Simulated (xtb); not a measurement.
# Run report: ZrCl$_{4}$ (charge +1), energy and gradient calculation

- system: ZrCl$_{4}$, charge +1, multiplicity 2
- method: GFN0-xTB (xtb 6.7.1)

The geometry is that of the parent species in another charge or spin state. The geometry comes from this level: GFN2-xTB.

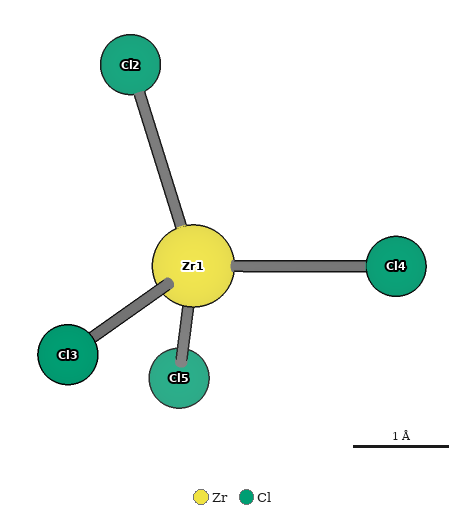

Figure 1. The structure (ball-and-stick view, seen at an oblique angle; atoms are numbered from 1 in the order of the input). Sticks mark near contacts.

### Input (mol.xyz)
```
5

Zr    -0.00012    -0.00011    -0.00006
Cl     0.01049    -0.01434     2.25130
Cl     2.11926     0.01032    -0.76015
Cl    -1.06960     1.84014    -0.73377
Cl    -1.06002    -1.83601    -0.75732
```

### File .CHRG
```
1
```

### File .UHF
```
1
```

Machine: 1 thread of AMD EPYC (Zen 5), 64 GiB of memory available, shared host.

Command:
```bash
xtb mol.xyz --gfn0 --grad | tee run.log
```

### What the program printed
```
* xtb version 6.7.1
   ID    Z sym.   atoms
    1   40 Zr     1
    2   17 Cl     2-5

           -------------------------------------------------
          |                Calculation Setup                |
           -------------------------------------------------

          program call               : xtb mol.xyz --gfn0 --grad
          coordinate file            : mol.xyz
          omp threads                :                     1

########################################################################
[WARNING] Please study the warnings concerning your input carefully
-1- prog_main_parseArguments: The use of '--gfn0' is discouraged, please use '--gfn 0' next time
########################################################################

           -------------------------------------------------
          |                 G F N 0 - x T B                 |
           -------------------------------------------------

      * Hamiltonian:
        H0-scaling (s, p, d)           2.000000    2.486800    2.270000
        zeta-weighting                 1.000000
      * Dispersion:
        s8                             2.850000
        a1                             0.800000
        a2                             4.600000
        s9                             0.000000
      * Repulsion:
        kExp                           1.500000
        rExp                           1.000000
      * Coulomb:
        alpha                          0.000000
        third order                    atomic
        anisotropic                    false
      * Polar bond correction:
        rad-shift                      0.053700
        strength                      -0.012900
        en-exp                         3.484700
        en-scale                       0.509700

          ...................................................
          :                      SETUP                      :
          :.................................................:
          :  # basis functions                  50          :
          :  # atomic orbitals                  45          :
          :  # shells                           15          :
          :  # electrons                        31          :
          :  electronic temp.          300.0000000     K    :
          :  accuracy                    1.0000000          :
          :  -> integral cutoff          0.2500000E+02      :
          :  -> integral neglect         0.1000000E-07      :
          ...................................................
  Checking positiv definite overlap ...  done.

         #    Occupation            Energy/Eh            Energy/eV
      -------------------------------------------------------------
         1        2.0000           -0.9803297             -26.6761
       ...           ...                  ...                  ...
        10        2.0000           -0.4607566             -12.5378
        11        1.9987           -0.4572813             -12.4433
        12        1.9987           -0.4572805             -12.4432
        13        1.9987           -0.4572788             -12.4432
        14        1.6682           -0.4516550             -12.2902
        15        1.6681           -0.4516543             -12.2901
        16        1.6678           -0.4516534             -12.2901 (HOMO)
        17                         -0.2753333              -7.4922 (LUMO)
        18                         -0.2753287              -7.4921
        19                         -0.2270199              -6.1775
        20                         -0.2270078              -6.1772
        21                         -0.2269883              -6.1767
       ...                                ...                  ...
        45                          0.7197812              19.5862
      -------------------------------------------------------------
                  HL-Gap            0.1763201 Eh            4.7979 eV
             Fermi-level            0.0000000 Eh            0.0000 eV

 EHT (total)                   0 d,  0 h,  0 min,  0.002 sec
 EHT setup                      ...        0 min,  0.000 sec (  2.440%)
 Coordination number            ...        0 min,  0.000 sec (  1.099%)
 EEQ model density              ...        0 min,  0.000 sec (  0.772%)
 D4 Dispersion                  ...        0 min,  0.000 sec (  3.468%)
 Integral evaluation            ...        0 min,  0.001 sec ( 29.751%)
 Cholesky factorization         ...        0 min,  0.000 sec (  1.587%)
 Zeroth order Hamiltonian       ...        0 min,  0.000 sec ( 14.860%)
 Gradient calculation           ...        0 min,  0.001 sec ( 41.450%)

         :::::::::::::::::::::::::::::::::::::::::::::::::::::
         ::                     SUMMARY                     ::
         :::::::::::::::::::::::::::::::::::::::::::::::::::::
         :: total energy             -17.124212999645 Eh    ::
         :: gradient norm              0.025271089195 Eh/a0 ::
         :: HOMO-LUMO gap              4.797913062034 eV    ::
         ::.................................................::
         :: H0 energy                -18.402942286217 Eh    ::
         :: repulsion energy           0.052255711144 Eh    ::
         :: electrostat energy         1.228490950819 Eh    ::
         :: -> Gsolv                   0.000000000000 Eh    ::
         ::    -> Gsasa                0.000000000000 Eh    ::
         ::    -> Gshift               0.000000000000 Eh    ::
         :: dispersion energy         -0.002017375391 Eh    ::
         :: short-range corr.          0.000000000000 Eh    ::
         :: add. restraining           0.000000000000 Eh    ::
         :: total charge               1.000000000000 e     ::
         :::::::::::::::::::::::::::::::::::::::::::::::::::::

           -------------------------------------------------
          |                Property Printout                |
           -------------------------------------------------

    * Orbital Energies and Occupations

         #    Occupation            Energy/Eh            Energy/eV
      -------------------------------------------------------------
         1        2.0000           -0.9803297             -26.6761
       ...           ...                  ...                  ...
         4        2.0000           -0.9781721             -26.6174
         5        2.0000           -0.4750961             -12.9280
         6        2.0000           -0.4615325             -12.5589
         7        2.0000           -0.4615309             -12.5589
         8        2.0000           -0.4607574             -12.5378
         9        2.0000           -0.4607568             -12.5378
        10        2.0000           -0.4607566             -12.5378
        11        1.9987           -0.4572813             -12.4433
        12        1.9987           -0.4572805             -12.4432
        13        1.9987           -0.4572788             -12.4432
        14        1.6682           -0.4516550             -12.2902
        15        1.6681           -0.4516543             -12.2901
        16        1.6678           -0.4516534             -12.2901 (HOMO)
        17                         -0.2753333              -7.4922 (LUMO)
        18                         -0.2753287              -7.4921
        19                         -0.2270199              -6.1775
        20                         -0.2270078              -6.1772
        21                         -0.2269883              -6.1767
        22                         -0.0675525              -1.8382
        23                         -0.0667077              -1.8152
        24                         -0.0667074              -1.8152
        25                         -0.0667068              -1.8152
        26                         -0.0658024              -1.7906
        27                         -0.0658022              -1.7906
       ...                                ...                  ...
        45                          0.7197812              19.5862
      -------------------------------------------------------------
                  HL-Gap            0.1763201 Eh            4.7979 eV
             Fermi-level            0.0000000 Eh            0.0000 eV

     #   Z          covCN         q      C6AA      α(0)
     1  40 Zr       2.940     1.188   283.470    34.878
     2  17 Cl       0.735    -0.047    98.500    15.169
     3  17 Cl       0.735    -0.047    98.499    15.169
     4  17 Cl       0.735    -0.047    98.500    15.169
     5  17 Cl       0.735    -0.047    98.502    15.169

 Mol. C6AA /au·bohr⁶  :       3149.565712
 Mol. C8AA /au·bohr⁸  :     220063.197471
 Mol. α(0) /au        :         95.554194

Wiberg/Mayer (AO) data.
largest (>0.10) Wiberg bond orders for each atom

 ---------------------------------------------------------------------------
     #   Z sym  total        # sym  WBO       # sym  WBO       # sym  WBO
 ---------------------------------------------------------------------------
     1  40 Zr   3.006 --     5 Cl   0.752     4 Cl   0.752     2 Cl   0.751
                             3 Cl   0.751
     2  17 Cl   0.839 --     1 Zr   0.751
     3  17 Cl   0.839 --     1 Zr   0.751
     4  17 Cl   0.839 --     1 Zr   0.752
     5  17 Cl   0.839 --     1 Zr   0.752
 ---------------------------------------------------------------------------

Topologies differ in total number of bonds
Writing topology from bond orders to xtbtopo.mol

 dipole moment from electron density (au)
     X       Y       Z
  -0.0012  -0.0009  -0.0004  total (Debye):    0.004

           -------------------------------------------------
          | TOTAL ENERGY              -17.124212999645 Eh   |
          | GRADIENT NORM               0.025271089195 Eh/α |
          | HOMO-LUMO GAP               4.797913062034 eV   |
           -------------------------------------------------

------------------------------------------------------------------------
------------------------------------------------------------------------
 total:
 *  cpu-time:     0 d,  0 h,  0 min,  0.009 sec
 * ratio c/w:     1.000 speedup
 SCF:
 *  cpu-time:     0 d,  0 h,  0 min,  0.002 sec
 * ratio c/w:     1.000 speedup
```

### Standard error
```
normal termination of xtb
```

### Key numbers

| quantity | value |
| --- | --- |
| outcome | converged |
| electrons treated | 31 |
| total energy | −17.124213 hartree |
| dispersion energy | −0.002017 hartree |
| basis functions | 50 |
| largest force | 0.653 eV/Å |
| peak memory | 0.073 GiB |
